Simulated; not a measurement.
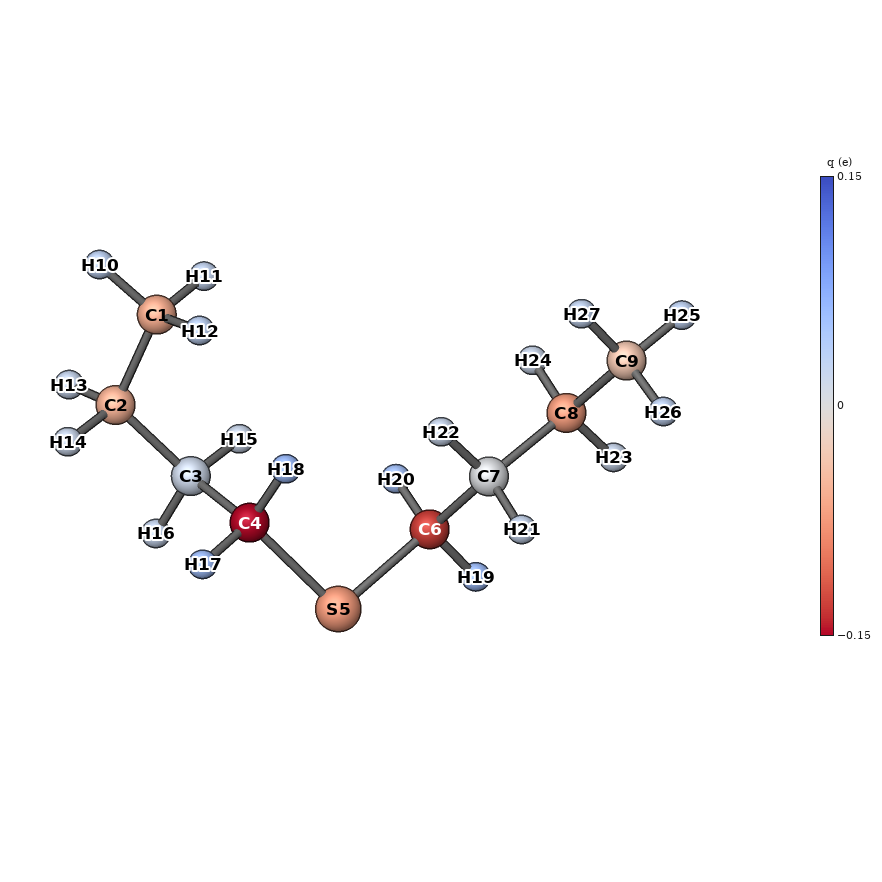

Atoms are coloured by their Mulliken charges. The geometry was computed by an optimisation with PBE-D4/def2-SVP. No frequency run is at hand to confirm it as a minimum. Properties computed with RKS PBE-D4/def2-SVP.

Which atom carries the highest charge (most positive or least negative)?

Answer. H17, H18, H19 (0.06 e).

And the lowest?

Answer. C4 (−0.15 e).

Give the Mulliken charges atom by atom.

| atom | value (e) |
| --- | --- |
| C1 | −0.06 |
| C2 | −0.05 |
| C3 | 0.02 |
| C4 | −0.15 |
| S5 | −0.07 |
| C6 | −0.13 |
| C7 | 0.00 |
| C8 | −0.07 |
| C9 | −0.03 |
| H10 | 0.03 |
| H11 | 0.02 |
| H12 | 0.03 |
| H13 | 0.02 |
| H14 | 0.02 |
| H15 | 0.02 |
| H16 | 0.02 |
| H17 | 0.06 |
| H18 | 0.06 |
| H19 | 0.06 |
| H20 | 0.05 |
| H21 | 0.02 |
| H22 | 0.02 |
| H23 | 0.02 |
| H24 | 0.02 |
| H25 | 0.03 |
| H26 | 0.03 |
| H27 | 0.03 |

Mulliken values depend strongly on the basis set and can even reverse the polarity of a bond.

The run behind this (27 atoms in its input) took 53 s of wall time on one NVIDIA H100 GPU, with 5 threads of AMD EPYC 7R13. The host and GPU were shared with other jobs. The program was a development build.
